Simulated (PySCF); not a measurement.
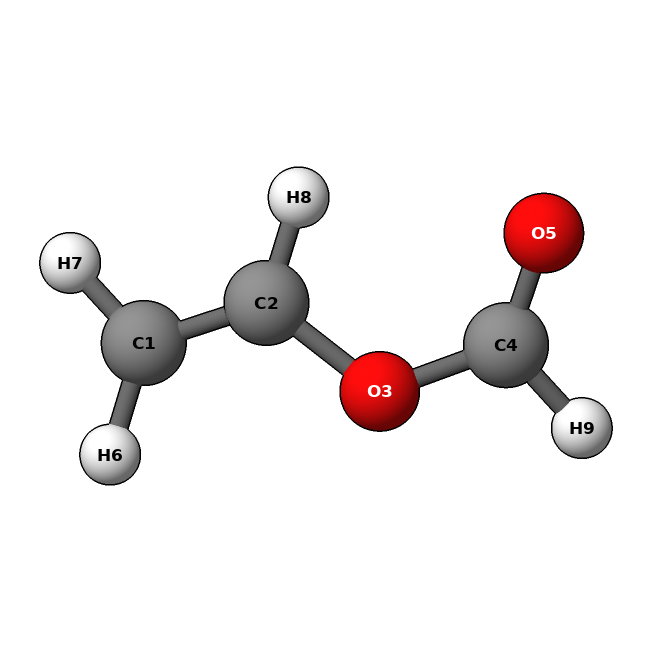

Geometry: a frame of a GFN2-xTB molecular-dynamics simulation, not a minimum. Method: GIAO PBE0/pcSseg-1 NMR shielding, non-relativistic, gas phase (PySCF 2.14.0). Principal shieldings σ11 ≤ σ22 ≤ σ33, span Ω = σ33 − σ11, skew κ = 3(σiso − σ22)/Ω.

> Which O atom has the most anisotropic shielding?

O5, with a span of 702 ppm.

Give the shielding tensors of the O atoms.

| atom | σ11 | σ22 | σ33 | σiso | Ω | κ |
| --- | --- | --- | --- | --- | --- | --- |
| O3 | −55.0 | 108.6 | 217.5 | 90.3 | 272.5 | −0.20 |
| O5 | −393.8 | −200.0 | 308.0 | −95.2 | 701.8 | 0.45 |

Shieldings and span in ppm.

Run time: the PBE0/pcSseg-1 NMR shielding run behind this (9 atoms in its input) took 8.6 s on one thread of Arm Neoverse N1, with a peak memory of 0.48 GiB. The host was shared with other jobs.
